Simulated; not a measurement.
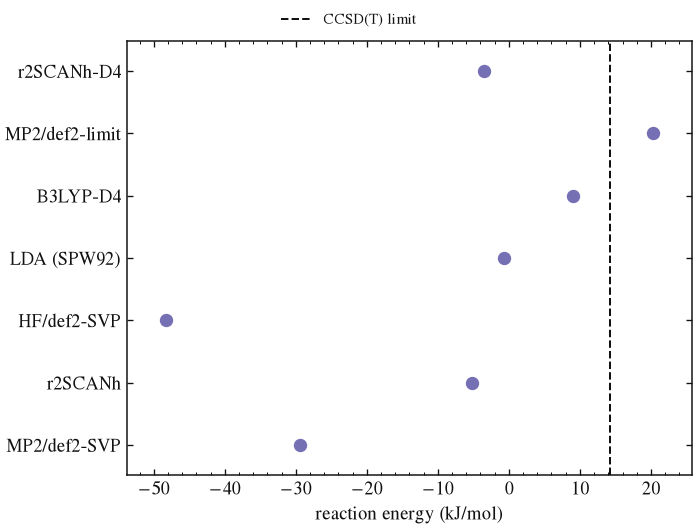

Electronic reaction energy of CH₄F₂O₂Si (O[SiH2]C(O)(F)F) + HF (F) → CHF₃O (OC(F)(F)F) + SiH₄O (O[SiH3]) (SMILES in brackets) at several levels (functionals in def2-TZVPP unless a basis is named), isolated molecules at PBE0-D4 triple-zeta geometries, minima by their frequencies, no zero-point or thermal terms. The line is frozen-core CCSD(T) at the basis limit (MP2 extrapolated from triple and quadruple zeta, plus CCSD(T) less MP2 in a smaller set). No dispersion term is added to r2SCANh. The distance of HF/def2-SVP and MP2/def2-SVP to the limit includes basis error. The limit lies 11.3 kJ/mol from CCSD(T)/def2-TZVPP, so the line itself is uncertain by a part of that.

> Which level comes closest to the line (CCSD(T) limit), and which misses most?

Closest B3LYP-D4 (9.0 kJ/mol), against 14.2 kJ/mol; farthest HF/def2-SVP (−48.3 kJ/mol).

> Give the values.

```csv
level,kJ/mol,less CCSD(T) limit
r2SCANh-D4,−3.5,−17.8
MP2/def2-limit,20.3,6.1
B3LYP-D4,9.0,−5.2
LDA (SPW92),−0.7,−15.0
HF/def2-SVP,−48.3,−62.5
r2SCANh,−5.2,−19.4
MP2/def2-SVP,−29.3,−43.6
CCSD(T) limit,14.2,0.0
```

Known limits of this run: one conformer of each flexible molecule.
